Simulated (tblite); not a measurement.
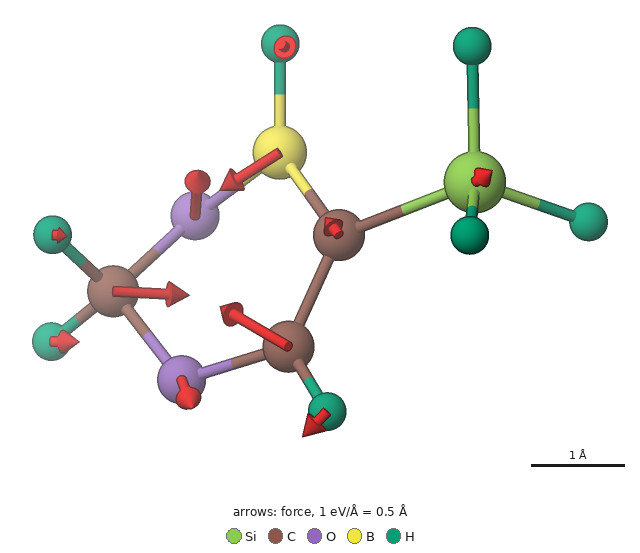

Starting geometry of C₃H₇BO₂Si with the computed forces as red arrows. The picture is a ball-and-stick view, seen at a tilt.

The calculation used GFN2-xTB geometry optimisation, gas phase in tblite. 

### What follows when this structure is relaxed?

It isn't relaxed: the largest force vector, on a C atom, is 2.47 eV/Å. The final displacements have little in common with the starting forces (cosine between the two patterns 0.22). An H atom moves most after the best rigid fit: 1.19 Å. By element the largest moves are H 1.19 Å, O 0.31 Å, B 0.21 Å, C 0.16 Å, Si 0.10 Å. Among the contacts that change: B–O 1.483 → 1.347 Å, C–O 1.414 → 1.362 Å, C–O 1.421 → 1.393 Å, C–Si 1.857 → 1.873 Å. Bond angles that change, for instance: C–O–B 107.9° → 119.2°, O–C–H 119.4° → 109.7°, C–C–O 118.6° → 125.0°. Among other motions, torsion angles change about B–O by about 50°, C–Si by about 40°, C–O by about 25°. The energy falls by 96.4 kJ/mol in 110 geometry steps.

Time and hardware: the GFN2-xTB geometry optimisation behind this (14 atoms in its input) needed 1 s on one thread of Arm Neoverse N1, with a peak memory of 0.18 GiB. The host was shared with other jobs, which can slow a run.
